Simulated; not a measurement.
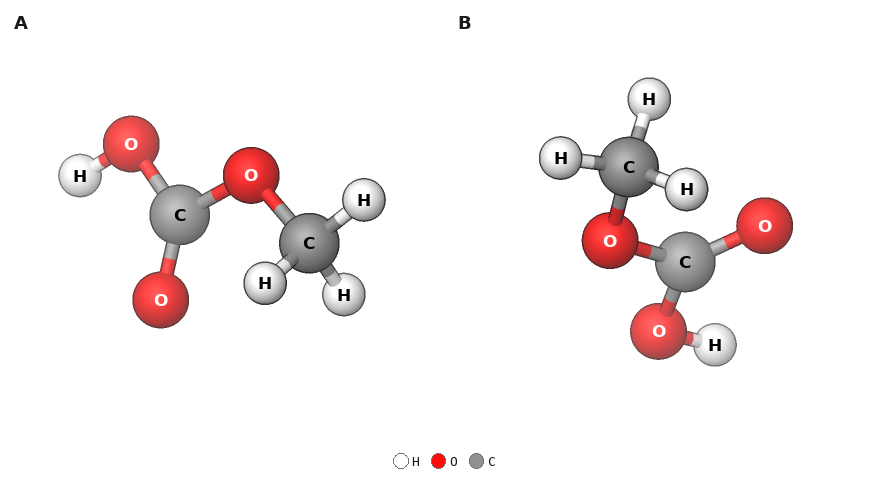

Atoms fade into the background with distance from the viewer. The computed structure is the end point of a PBE0-D4/def2-TZVP optimisation.

### Can A be turned into B by a rotation alone?

Yes. They are the same structure, C2H4O3, seen from two directions. With point group Cs it is achiral, so its mirror image would be the same too.

Time and hardware: the PBE0-D4/def2-TZVP run behind this (9 atoms in its input) needed 26 s of wall time on 4 threads (processor not recorded). The program was a development build.
